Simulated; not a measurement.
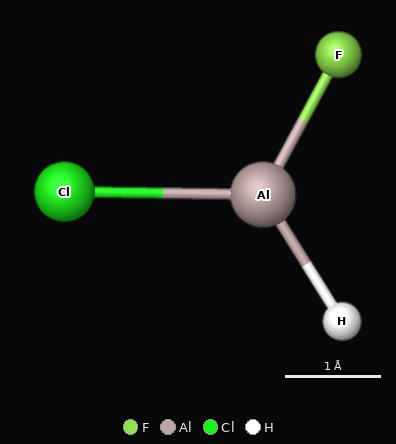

The input geometry (ball-and-stick view, seen on its broad side). Sticks mark near contacts. Bond lengths as drawn: Al–Cl 2.10 Å, Al–F 1.67 Å and Al–H 1.58 Å.

# AlHClF: molecular dynamics (part 1 of 4)

AlHClF, computed with RKS PBE/def2-SVP.

It belongs to a series of runs on one base structure; here: dynamics from the start.

Input file:
```yaml
crystal:
  periodic: [false, false, false]
  atoms:
    - { symbol: F, position_ang: [0.47587, -1.0422, 1.263204] }
    - { symbol: Al, position_ang: [0.120053, 0.036346, 0.034725] }
    - { symbol: Cl, position_ang: [-1.637052, -0.295729, -1.067891] }
    - { symbol: H, position_ang: [1.096629, 1.241282, -0.250437] }
basis:
  gaussian: { orbitals: def2-SVP }
hamiltonian:
  xc: pbe
md:
  timestep: 0.5
  n_steps: 300
  ensemble: nve
  temperature: 100.0
  initial_velocities: maxwell_boltzmann
  seed: 244175
scf:
  lower_state_search: "off"
```

Launch command:
```bash
dft run input.yaml --threads 1 --pin off --max-ram 2048MiB --backend cpu --events-out ev --progress --plain --runs-dir out
```

What the program printed:
```
Engine: dft, aarch64-unknown-linux-gnu
Functional definition: PBE
  parameter kappa = 0.804
  parameter beta = 0.06672455060314922
  exchange = pbe_x(kappa = kappa, mu = beta*pi^2/3)
  correlation = pbe_c(beta = beta)
these checks for a lower state are left out or cut short: stability, starts, cluster_reference, orbital_swaps, neighbouring_geometries, increment
594 factors; their error is unknown
mean field evaluation 1: about -21834.0161 eV, gradient 3.8e1 eV
mean field evaluation 2: about -21818.4514 eV, gradient 1.1e2 eV
mean field evaluation 4: about -21836.5808 eV, gradient 4.3e0 eV
mean field evaluation 8: about -21836.5917 eV, gradient 5.7e-2 eV
mean field evaluation 16: about -21836.5917 eV, gradient 7.2e-6 eV
mean field -21836.59171991 eV, -802.4799443333 hartree, gradient 7.2e-6 eV, S^2 0.000000; 0 other end points of the search recorded, 0 dependent functions left out
the calculation of the forces begins
reference -21836.59175405 eV, -802.4799455877 hartree; 20, 20 occupied and 35, 35 virtual orbitals, 594 factors
md step     0: t =     0.00 fs  T =   100.0 K  F+E_penalty+E_count = -21836.59171991 eV  E_kin = 0.025852 eV  conserved = -21836.56586791 eV  (14 SCF iters)
these checks for a lower state are left out or cut short: stability, starts, cluster_reference, orbital_swaps, neighbouring_geometries, increment
594 factors; their error is unknown
mean field -21836.59148481 eV, -802.4799356936 hartree, gradient 2.0e-6 eV, S^2 0.000000; 0 other end points of the search recorded, 0 dependent functions left out
the calculation of the forces begins
reference -21836.59151894 eV, -802.4799369479 hartree; 20, 20 occupied and 35, 35 virtual orbitals, 594 factors
md step     1: t =     0.50 fs  T =    99.1 K  F+E_penalty+E_count = -21836.59148481 eV  E_kin = 0.025618 eV  conserved = -21836.56586680 eV  (13 SCF iters)
[... from here on the SCF iterations and repeated set-up lines of each step are left out, up to the last step ...]
md step     2: t =     1.00 fs  T =    96.5 K  F+E_penalty+E_count = -21836.59082221 eV  E_kin = 0.024959 eV  conserved = -21836.56586277 eV  (13 SCF iters)
md step     3: t =     1.50 fs  T =    92.6 K  F+E_penalty+E_count = -21836.58979620 eV  E_kin = 0.023940 eV  conserved = -21836.56585638 eV  (13 SCF iters)
md step     4: t =     2.00 fs  T =    87.7 K  F+E_penalty+E_count = -21836.58850871 eV  E_kin = 0.022660 eV  conserved = -21836.56584840 eV  (13 SCF iters)
md step     5: t =     2.50 fs  T =    82.2 K  F+E_penalty+E_count = -21836.58708699 eV  E_kin = 0.021247 eV  conserved = -21836.56584012 eV  (13 SCF iters)
md step     6: t =     3.00 fs  T =    76.7 K  F+E_penalty+E_count = -21836.58566540 eV  E_kin = 0.019833 eV  conserved = -21836.56583233 eV  (12 SCF iters)
md step     7: t =     3.50 fs  T =    71.7 K  F+E_penalty+E_count = -21836.58436740 eV  E_kin = 0.018541 eV  conserved = -21836.56582640 eV  (12 SCF iters)
md step     8: t =     4.00 fs  T =    67.6 K  F+E_penalty+E_count = -21836.58328675 eV  E_kin = 0.017464 eV  conserved = -21836.56582319 eV  (12 SCF iters)
md step     9: t =     4.50 fs  T =    64.4 K  F+E_penalty+E_count = -21836.58247441 eV  E_kin = 0.016651 eV  conserved = -21836.56582310 eV  (13 SCF iters)
md step    10: t =     5.00 fs  T =    62.3 K  F+E_penalty+E_count = -21836.58193205 eV  E_kin = 0.016106 eV  conserved = -21836.56582599 eV  (13 SCF iters)
md step    11: t =     5.50 fs  T =    61.1 K  F+E_penalty+E_count = -21836.58161404 eV  E_kin = 0.015783 eV  conserved = -21836.56583126 eV  (12 SCF iters)
md step    12: t =     6.00 fs  T =    60.3 K  F+E_penalty+E_count = -21836.58143703 eV  E_kin = 0.015599 eV  conserved = -21836.56583791 eV  (13 SCF iters)
md step    13: t =     6.50 fs  T =    59.8 K  F+E_penalty+E_count = -21836.58129532 eV  E_kin = 0.015451 eV  conserved = -21836.56584457 eV  (13 SCF iters)
md step    14: t =     7.00 fs  T =    58.9 K  F+E_penalty+E_count = -21836.58108009 eV  E_kin = 0.015230 eV  conserved = -21836.56585049 eV  (13 SCF iters)
md step    15: t =     7.50 fs  T =    57.4 K  F+E_penalty+E_count = -21836.58069640 eV  E_kin = 0.014842 eV  conserved = -21836.56585462 eV  (13 SCF iters)
md step    16: t =     8.00 fs  T =    55.0 K  F+E_penalty+E_count = -21836.58007847 eV  E_kin = 0.014222 eV  conserved = -21836.56585621 eV  (13 SCF iters)
md step    17: t =     8.50 fs  T =    51.6 K  F+E_penalty+E_count = -21836.57919952 eV  E_kin = 0.013344 eV  conserved = -21836.56585514 eV  (13 SCF iters)
md step    18: t =     9.00 fs  T =    47.3 K  F+E_penalty+E_count = -21836.57807459 eV  E_kin = 0.012223 eV  conserved = -21836.56585161 eV  (13 SCF iters)
md step    19: t =     9.50 fs  T =    42.2 K  F+E_penalty+E_count = -21836.57675785 eV  E_kin = 0.010912 eV  conserved = -21836.56584614 eV  (13 SCF iters)
md step    20: t =    10.00 fs  T =    36.7 K  F+E_penalty+E_count = -21836.57533459 eV  E_kin = 0.009495 eV  conserved = -21836.56583946 eV  (13 SCF iters)
md step    21: t =    10.50 fs  T =    31.2 K  F+E_penalty+E_count = -21836.57390981 eV  E_kin = 0.008077 eV  conserved = -21836.56583240 eV  (13 SCF iters)
md step    22: t =    11.00 fs  T =    26.2 K  F+E_penalty+E_count = -21836.57259501 eV  E_kin = 0.006769 eV  conserved = -21836.56582578 eV  (13 SCF iters)
md step    23: t =    11.50 fs  T =    21.9 K  F+E_penalty+E_count = -21836.57149489 eV  E_kin = 0.005674 eV  conserved = -21836.56582040 eV  (13 SCF iters)
md step    24: t =    12.00 fs  T =    18.9 K  F+E_penalty+E_count = -21836.57069523 eV  E_kin = 0.004878 eV  conserved = -21836.56581678 eV  (13 SCF iters)
md step    25: t =    12.50 fs  T =    17.2 K  F+E_penalty+E_count = -21836.57025356 eV  E_kin = 0.004438 eV  conserved = -21836.56581534 eV  (12 SCF iters)
md step    26: t =    13.00 fs  T =    16.9 K  F+E_penalty+E_count = -21836.57019270 eV  E_kin = 0.004376 eV  conserved = -21836.56581625 eV  (12 SCF iters)
md step    27: t =    13.50 fs  T =    18.1 K  F+E_penalty+E_count = -21836.57049821 eV  E_kin = 0.004679 eV  conserved = -21836.56581942 eV  (12 SCF iters)
md step    28: t =    14.00 fs  T =    20.5 K  F+E_penalty+E_count = -21836.57111968 eV  E_kin = 0.005295 eV  conserved = -21836.56582454 eV  (13 SCF iters)
md step    29: t =    14.50 fs  T =    23.8 K  F+E_penalty+E_count = -21836.57197585 eV  E_kin = 0.006145 eV  conserved = -21836.56583107 eV  (13 SCF iters)
md step    30: t =    15.00 fs  T =    27.6 K  F+E_penalty+E_count = -21836.57296317 eV  E_kin = 0.007125 eV  conserved = -21836.56583832 eV  (13 SCF iters)
md step    31: t =    15.50 fs  T =    31.4 K  F+E_penalty+E_count = -21836.57396714 eV  E_kin = 0.008122 eV  conserved = -21836.56584546 eV  (13 SCF iters)
md step    32: t =    16.00 fs  T =    34.9 K  F+E_penalty+E_count = -21836.57487549 eV  E_kin = 0.009024 eV  conserved = -21836.56585163 eV  (13 SCF iters)
md step    33: t =    16.50 fs  T =    37.7 K  F+E_penalty+E_count = -21836.57559183 eV  E_kin = 0.009736 eV  conserved = -21836.56585603 eV  (13 SCF iters)
md step    34: t =    17.00 fs  T =    39.4 K  F+E_penalty+E_count = -21836.57604817 eV  E_kin = 0.010190 eV  conserved = -21836.56585803 eV  (13 SCF iters)
md step    35: t =    17.50 fs  T =    40.1 K  F+E_penalty+E_count = -21836.57621466 eV  E_kin = 0.010357 eV  conserved = -21836.56585733 eV  (13 SCF iters)
md step    36: t =    18.00 fs  T =    39.7 K  F+E_penalty+E_count = -21836.57610445 eV  E_kin = 0.010251 eV  conserved = -21836.56585385 eV  (13 SCF iters)
md step    37: t =    18.50 fs  T =    38.4 K  F+E_penalty+E_count = -21836.57577346 eV  E_kin = 0.009925 eV  conserved = -21836.56584821 eV  (13 SCF iters)
md step    38: t =    19.00 fs  T =    36.6 K  F+E_penalty+E_count = -21836.57531268 eV  E_kin = 0.009472 eV  conserved = -21836.56584112 eV  (13 SCF iters)
md step    39: t =    19.50 fs  T =    34.8 K  F+E_penalty+E_count = -21836.57483574 eV  E_kin = 0.009002 eV  conserved = -21836.56583390 eV  (13 SCF iters)
md step    40: t =    20.00 fs  T =    33.4 K  F+E_penalty+E_count = -21836.57446063 eV  E_kin = 0.008633 eV  conserved = -21836.56582732 eV  (13 SCF iters)
md step    41: t =    20.50 fs  T =    32.8 K  F+E_penalty+E_count = -21836.57429209 eV  E_kin = 0.008469 eV  conserved = -21836.56582271 eV  (13 SCF iters)
md step    42: t =    21.00 fs  T =    33.2 K  F+E_penalty+E_count = -21836.57440345 eV  E_kin = 0.008583 eV  conserved = -21836.56582088 eV  (12 SCF iters)
md step    43: t =    21.50 fs  T =    34.8 K  F+E_penalty+E_count = -21836.57482423 eV  E_kin = 0.009002 eV  conserved = -21836.56582212 eV  (12 SCF iters)
md step    44: t =    22.00 fs  T =    37.6 K  F+E_penalty+E_count = -21836.57553495 eV  E_kin = 0.009709 eV  conserved = -21836.56582628 eV  (13 SCF iters)
md step    45: t =    22.50 fs  T =    41.1 K  F+E_penalty+E_count = -21836.57647002 eV  E_kin = 0.010637 eV  conserved = -21836.56583266 eV  (13 SCF iters)
md step    46: t =    23.00 fs  T =    45.2 K  F+E_penalty+E_count = -21836.57752839 eV  E_kin = 0.011688 eV  conserved = -21836.56584024 eV  (13 SCF iters)
md step    47: t =    23.50 fs  T =    49.3 K  F+E_penalty+E_count = -21836.57858969 eV  E_kin = 0.012742 eV  conserved = -21836.56584761 eV  (13 SCF iters)
md step    48: t =    24.00 fs  T =    52.9 K  F+E_penalty+E_count = -21836.57953388 eV  E_kin = 0.013680 eV  conserved = -21836.56585401 eV  (13 SCF iters)
md step    49: t =    24.50 fs  T =    55.7 K  F+E_penalty+E_count = -21836.58025834 eV  E_kin = 0.014400 eV  conserved = -21836.56585842 eV  (13 SCF iters)
md step    50: t =    25.00 fs  T =    57.4 K  F+E_penalty+E_count = -21836.58069295 eV  E_kin = 0.014833 eV  conserved = -21836.56586011 eV  (13 SCF iters)
md step    51: t =    25.50 fs  T =    57.8 K  F+E_penalty+E_count = -21836.58080932 eV  E_kin = 0.014950 eV  conserved = -21836.56585899 eV  (13 SCF iters)
md step    52: t =    26.00 fs  T =    57.1 K  F+E_penalty+E_count = -21836.58062310 eV  E_kin = 0.014768 eV  conserved = -21836.56585535 eV  (13 SCF iters)
md step    53: t =    26.50 fs  T =    55.5 K  F+E_penalty+E_count = -21836.58019026 eV  E_kin = 0.014341 eV  conserved = -21836.56584974 eV  (13 SCF iters)
md step    54: t =    27.00 fs  T =    53.2 K  F+E_penalty+E_count = -21836.57959853 eV  E_kin = 0.013756 eV  conserved = -21836.56584294 eV  (13 SCF iters)
md step    55: t =    27.50 fs  T =    50.7 K  F+E_penalty+E_count = -21836.57895515 eV  E_kin = 0.013119 eV  conserved = -21836.56583579 eV  (13 SCF iters)
md step    56: t =    28.00 fs  T =    48.5 K  F+E_penalty+E_count = -21836.57837318 eV  E_kin = 0.012544 eV  conserved = -21836.56582916 eV  (13 SCF iters)
md step    57: t =    28.50 fs  T =    46.9 K  F+E_penalty+E_count = -21836.57795763 eV  E_kin = 0.012134 eV  conserved = -21836.56582383 eV  (13 SCF iters)
md step    58: t =    29.00 fs  T =    46.3 K  F+E_penalty+E_count = -21836.57779334 eV  E_kin = 0.011973 eV  conserved = -21836.56582037 eV  (13 SCF iters)
md step    59: t =    29.50 fs  T =    46.9 K  F+E_penalty+E_count = -21836.57793528 eV  E_kin = 0.012116 eV  conserved = -21836.56581919 eV  (12 SCF iters)
md step    60: t =    30.00 fs  T =    48.7 K  F+E_penalty+E_count = -21836.57840247 eV  E_kin = 0.012582 eV  conserved = -21836.56582040 eV  (12 SCF iters)
md step    61: t =    30.50 fs  T =    51.6 K  F+E_penalty+E_count = -21836.57917563 eV  E_kin = 0.013352 eV  conserved = -21836.56582392 eV  (13 SCF iters)
md step    62: t =    31.00 fs  T =    55.6 K  F+E_penalty+E_count = -21836.58019896 eV  E_kin = 0.014370 eV  conserved = -21836.56582938 eV  (13 SCF iters)
md step    63: t =    31.50 fs  T =    60.1 K  F+E_penalty+E_count = -21836.58138588 eV  E_kin = 0.015550 eV  conserved = -21836.56583621 eV  (12 SCF iters)
md step    64: t =    32.00 fs  T =    64.9 K  F+E_penalty+E_count = -21836.58262817 eV  E_kin = 0.016785 eV  conserved = -21836.56584367 eV  (12 SCF iters)
md step    65: t =    32.50 fs  T =    69.5 K  F+E_penalty+E_count = -21836.58380804 eV  E_kin = 0.017957 eV  conserved = -21836.56585091 eV  (12 SCF iters)
md step    66: t =    33.00 fs  T =    73.3 K  F+E_penalty+E_count = -21836.58481166 eV  E_kin = 0.018955 eV  conserved = -21836.56585704 eV  (12 SCF iters)
md step    67: t =    33.50 fs  T =    76.1 K  F+E_penalty+E_count = -21836.58554328 eV  E_kin = 0.019682 eV  conserved = -21836.56586126 eV  (12 SCF iters)
md step    68: t =    34.00 fs  T =    77.7 K  F+E_penalty+E_count = -21836.58593756 eV  E_kin = 0.020075 eV  conserved = -21836.56586300 eV  (12 SCF iters)
md step    69: t =    34.50 fs  T =    77.8 K  F+E_penalty+E_count = -21836.58596889 eV  E_kin = 0.020107 eV  conserved = -21836.56586195 eV  (12 SCF iters)
md step    70: t =    35.00 fs  T =    76.6 K  F+E_penalty+E_count = -21836.58565562 eV  E_kin = 0.019797 eV  conserved = -21836.56585813 eV  (12 SCF iters)
md step    71: t =    35.50 fs  T =    74.3 K  F+E_penalty+E_count = -21836.58505866 eV  E_kin = 0.019206 eV  conserved = -21836.56585223 eV  (12 SCF iters)
md step    72: t =    36.00 fs  T =    71.3 K  F+E_penalty+E_count = -21836.58427285 eV  E_kin = 0.018428 eV  conserved = -21836.56584523 eV  (12 SCF iters)
md step    73: t =    36.50 fs  T =    68.0 K  F+E_penalty+E_count = -21836.58341258 eV  E_kin = 0.017575 eV  conserved = -21836.56583786 eV  (13 SCF iters)
md step    74: t =    37.00 fs  T =    64.8 K  F+E_penalty+E_count = -21836.58259497 eV  E_kin = 0.016763 eV  conserved = -21836.56583154 eV  (13 SCF iters)
md step    75: t =    37.50 fs  T =    62.3 K  F+E_penalty+E_count = -21836.58192021 eV  E_kin = 0.016093 eV  conserved = -21836.56582732 eV  (13 SCF iters)
md step    76: t =    38.00 fs  T =    60.5 K  F+E_penalty+E_count = -21836.58145513 eV  E_kin = 0.015629 eV  conserved = -21836.56582591 eV  (13 SCF iters)
md step    77: t =    38.50 fs  T =    59.5 K  F+E_penalty+E_count = -21836.58122204 eV  E_kin = 0.015394 eV  conserved = -21836.56582756 eV  (12 SCF iters)
md step    78: t =    39.00 fs  T =    59.4 K  F+E_penalty+E_count = -21836.58119509 eV  E_kin = 0.015363 eV  conserved = -21836.56583194 eV  (12 SCF iters)
md step    79: t =    39.50 fs  T =    59.8 K  F+E_penalty+E_count = -21836.58130501 eV  E_kin = 0.015467 eV  conserved = -21836.56583830 eV  (13 SCF iters)
md step    80: t =    40.00 fs  T =    60.4 K  F+E_penalty+E_count = -21836.58145118 eV  E_kin = 0.015606 eV  conserved = -21836.56584554 eV  (13 SCF iters)
md step    81: t =    40.50 fs  T =    60.6 K  F+E_penalty+E_count = -21836.58151858 eV  E_kin = 0.015666 eV  conserved = -21836.56585225 eV  (13 SCF iters)
md step    82: t =    41.00 fs  T =    60.1 K  F+E_penalty+E_count = -21836.58139754 eV  E_kin = 0.015540 eV  conserved = -21836.56585773 eV  (13 SCF iters)
md step    83: t =    41.50 fs  T =    58.6 K  F+E_penalty+E_count = -21836.58100019 eV  E_kin = 0.015139 eV  conserved = -21836.56586100 eV  (13 SCF iters)
md step    84: t =    42.00 fs  T =    55.8 K  F+E_penalty+E_count = -21836.58027430 eV  E_kin = 0.014413 eV  conserved = -21836.56586139 eV  (13 SCF iters)
md step    85: t =    42.50 fs  T =    51.6 K  F+E_penalty+E_count = -21836.57921124 eV  E_kin = 0.013352 eV  conserved = -21836.56585905 eV  (13 SCF iters)
md step    86: t =    43.00 fs  T =    46.4 K  F+E_penalty+E_count = -21836.57784635 eV  E_kin = 0.011992 eV  conserved = -21836.56585425 eV  (13 SCF iters)
md step    87: t =    43.50 fs  T =    40.3 K  F+E_penalty+E_count = -21836.57625427 eV  E_kin = 0.010407 eV  conserved = -21836.56584761 eV  (13 SCF iters)
md step    88: t =    44.00 fs  T =    33.7 K  F+E_penalty+E_count = -21836.57453918 eV  E_kin = 0.008699 eV  conserved = -21836.56583993 eV  (13 SCF iters)
md step    89: t =    44.50 fs  T =    27.0 K  F+E_penalty+E_count = -21836.57282207 eV  E_kin = 0.006990 eV  conserved = -21836.56583210 eV  (13 SCF iters)
md step    90: t =    45.00 fs  T =    20.9 K  F+E_penalty+E_count = -21836.57122685 eV  E_kin = 0.005402 eV  conserved = -21836.56582496 eV  (13 SCF iters)
md step    91: t =    45.50 fs  T =    15.7 K  F+E_penalty+E_count = -21836.56986671 eV  E_kin = 0.004047 eV  conserved = -21836.56581925 eV  (13 SCF iters)
md step    92: t =    46.00 fs  T =    11.7 K  F+E_penalty+E_count = -21836.56883238 eV  E_kin = 0.003017 eV  conserved = -21836.56581552 eV  (13 SCF iters)
md step    93: t =    46.50 fs  T =     9.2 K  F+E_penalty+E_count = -21836.56818321 eV  E_kin = 0.002369 eV  conserved = -21836.56581411 eV  (12 SCF iters)
md step    94: t =    47.00 fs  T =     8.2 K  F+E_penalty+E_count = -21836.56794172 eV  E_kin = 0.002127 eV  conserved = -21836.56581511 eV  (11 SCF iters)
md step    95: t =    47.50 fs  T =     8.8 K  F+E_penalty+E_count = -21836.56809205 eV  E_kin = 0.002274 eV  conserved = -21836.56581838 eV  (12 SCF iters)
md step    96: t =    48.00 fs  T =    10.7 K  F+E_penalty+E_count = -21836.56858243 eV  E_kin = 0.002759 eV  conserved = -21836.56582351 eV  (12 SCF iters)
md step    97: t =    48.50 fs  T =    13.5 K  F+E_penalty+E_count = -21836.56933145 eV  E_kin = 0.003502 eV  conserved = -21836.56582992 eV  (12 SCF iters)
md step    98: t =    49.00 fs  T =    17.0 K  F+E_penalty+E_count = -21836.57023768 eV  E_kin = 0.004401 eV  conserved = -21836.56583685 eV  (13 SCF iters)
md step    99: t =    49.50 fs  T =    20.7 K  F+E_penalty+E_count = -21836.57119176 eV  E_kin = 0.005348 eV  conserved = -21836.56584345 eV  (13 SCF iters)
md step   100: t =    50.00 fs  T =    24.1 K  F+E_penalty+E_count = -21836.57208996 eV  E_kin = 0.006241 eV  conserved = -21836.56584888 eV  (13 SCF iters)
md step   101: t =    50.50 fs  T =    27.1 K  F+E_penalty+E_count = -21836.57284763 eV  E_kin = 0.006995 eV  conserved = -21836.56585239 eV  (13 SCF iters)
md step   102: t =    51.00 fs  T =    29.2 K  F+E_penalty+E_count = -21836.57341082 eV  E_kin = 0.007557 eV  conserved = -21836.56585346 eV  (13 SCF iters)
md step   103: t =    51.50 fs  T =    30.6 K  F+E_penalty+E_count = -21836.57376444 eV  E_kin = 0.007913 eV  conserved = -21836.56585189 eV  (13 SCF iters)
md step   104: t =    52.00 fs  T =    31.3 K  F+E_penalty+E_count = -21836.57393509 eV  E_kin = 0.008087 eV  conserved = -21836.56584778 eV  (13 SCF iters)
md step   105: t =    52.50 fs  T =    31.5 K  F+E_penalty+E_count = -21836.57398823 eV  E_kin = 0.008146 eV  conserved = -21836.56584189 eV  (13 SCF iters)
md step   106: t =    53.00 fs  T =    31.7 K  F+E_penalty+E_count = -21836.57401829 eV  E_kin = 0.008183 eV  conserved = -21836.56583528 eV  (12 SCF iters)
md step   107: t =    53.50 fs  T =    32.1 K  F+E_penalty+E_count = -21836.57413329 eV  E_kin = 0.008305 eV  conserved = -21836.56582871 eV  (13 SCF iters)
md step   108: t =    54.00 fs  T =    33.3 K  F+E_penalty+E_count = -21836.57443778 eV  E_kin = 0.008614 eV  conserved = -21836.56582361 eV  (13 SCF iters)
md step   109: t =    54.50 fs  T =    35.6 K  F+E_penalty+E_count = -21836.57501328 eV  E_kin = 0.009192 eV  conserved = -21836.56582085 eV  (13 SCF iters)
md step   110: t =    55.00 fs  T =    39.0 K  F+E_penalty+E_count = -21836.57590331 eV  E_kin = 0.010082 eV  conserved = -21836.56582110 eV  (11 SCF iters)
md step   111: t =    55.50 fs  T =    43.6 K  F+E_penalty+E_count = -21836.57710358 eV  E_kin = 0.011279 eV  conserved = -21836.56582449 eV  (13 SCF iters)
md step   112: t =    56.00 fs  T =    49.2 K  F+E_penalty+E_count = -21836.57856040 eV  E_kin = 0.012730 eV  conserved = -21836.56583057 eV  (13 SCF iters)
md step   113: t =    56.50 fs  T =    55.5 K  F+E_penalty+E_count = -21836.58017727 eV  E_kin = 0.014339 eV  conserved = -21836.56583848 eV  (13 SCF iters)
md step   114: t =    57.00 fs  T =    61.8 K  F+E_penalty+E_count = -21836.58182838 eV  E_kin = 0.015982 eV  conserved = -21836.56584685 eV  (12 SCF iters)
md step   115: t =    57.50 fs  T =    67.8 K  F+E_penalty+E_count = -21836.58337756 eV  E_kin = 0.017523 eV  conserved = -21836.56585487 eV  (12 SCF iters)
md step   116: t =    58.00 fs  T =    72.9 K  F+E_penalty+E_count = -21836.58469637 eV  E_kin = 0.018835 eV  conserved = -21836.56586124 eV  (12 SCF iters)
md step   117: t =    58.50 fs  T =    76.7 K  F+E_penalty+E_count = -21836.58568243 eV  E_kin = 0.019817 eV  conserved = -21836.56586524 eV  (12 SCF iters)
md step   118: t =    59.00 fs  T =    78.9 K  F+E_penalty+E_count = -21836.58627164 eV  E_kin = 0.020405 eV  conserved = -21836.56586629 eV  (12 SCF iters)
md step   119: t =    59.50 fs  T =    79.6 K  F+E_penalty+E_count = -21836.58644528 eV  E_kin = 0.020581 eV  conserved = -21836.56586449 eV  (12 SCF iters)
md step   120: t =    60.00 fs  T =    78.8 K  F+E_penalty+E_count = -21836.58622989 eV  E_kin = 0.020370 eV  conserved = -21836.56586021 eV  (12 SCF iters)
md step   121: t =    60.50 fs  T =    76.7 K  F+E_penalty+E_count = -21836.58569166 eV  E_kin = 0.019838 eV  conserved = -21836.56585410 eV  (12 SCF iters)
md step   122: t =    61.00 fs  T =    73.8 K  F+E_penalty+E_count = -21836.58492626 eV  E_kin = 0.019079 eV  conserved = -21836.56584696 eV  (12 SCF iters)
```

The PBE/def2-SVP dynamics run behind this (4 atoms in its input) took 5.2 min (wall time) on one thread of Arm Neoverse N1, with a peak memory of 0.09 GiB. The host was shared, so the time is rough. The program was a development build.
